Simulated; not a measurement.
System: GeF2 (model cell, started as rutile), space group P4_2/mnm.

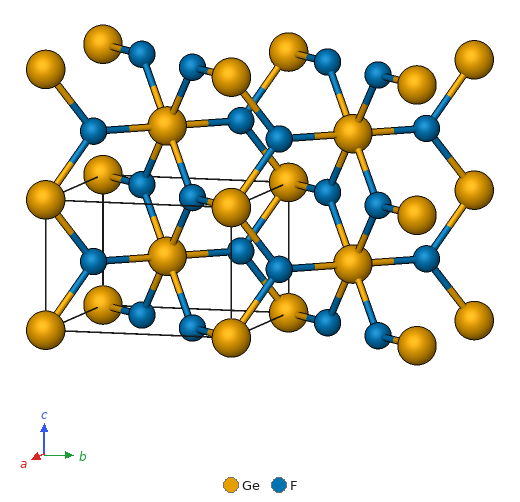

The structure (germanium orange, fluorine blue). 1×2×2 cells are drawn. Some periodic images of atoms are drawn too.

```xyz
6
Lattice="5.2390 0.0000 0.0000 0.0000 5.2390 0.0000 0.0000 0.0000 3.5488" Properties=species:S:1:pos:R:3 pbc="T T T"
Ge    0.0000    0.0000    0.0000
Ge    2.6195    2.6195    1.7744
F     1.5876    1.5876    0.0000
F     3.6515    3.6515    0.0000
F     4.2071    1.0319    1.7744
F     1.0319    4.2071    1.7744
```

Level of theory: DFT PBE, scalar-relativistic, plane waves, PAW. Settings: cutoff 420 eV, 4×4×8 k-mesh, fixed occupations. The starting cell was built on a prototype and not taken from a measurement, so the phase need not exist.

Transverse modes; imaginary modes are left out.

**Question.** Give the infrared spectrum at this level of theory.

6 atoms give 15 optical modes at Γ; symmetry groups them and decides which can show, and 2 distinct lines are stronger than 1 % of the strongest. The crystal has an inversion centre, so only odd (u) modes absorb infrared light. The infrared spectrum is led by the line at 121 cm⁻¹ (Eu).

Infrared lines, with heights relative to the strongest:

| position (cm⁻¹) | label | relative intensity |
| --- | --- | --- |
| 62 | B1g | 0.0 |
| 92 | B1u | 0.0 |
| 121 | Eu | 100 |
| 175 | A2g | 0.0 |
| 176 | Eg | 0.0 |
| 203 | Eu | 3.1 |
| 244 | A1g | 0.0 |
| 372 | B2g | 0.0 |

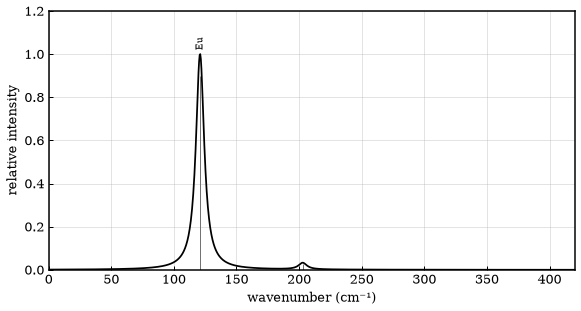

The infrared spectrum, broadened with Lorentzians of width 8 cm⁻¹; bars mark the lines.

Measured cost: 3.6 min on 8 threads of Arm Neoverse V2, shared host (DFPT phonons and Raman tensors, PBE, GeF2, 6 atoms, k-mesh 4×4×8, cutoff 420 eV).

[Logs are printed without paths, hosts, clocks, repeated set-up lines and the standing remarks that a program may print on its own settings, such as how far it seeks lower states.]

[Hosts, paths, dates, database ids (printed as entryN), source tags and the programs' standing remarks are cut or masked in the printed files.]
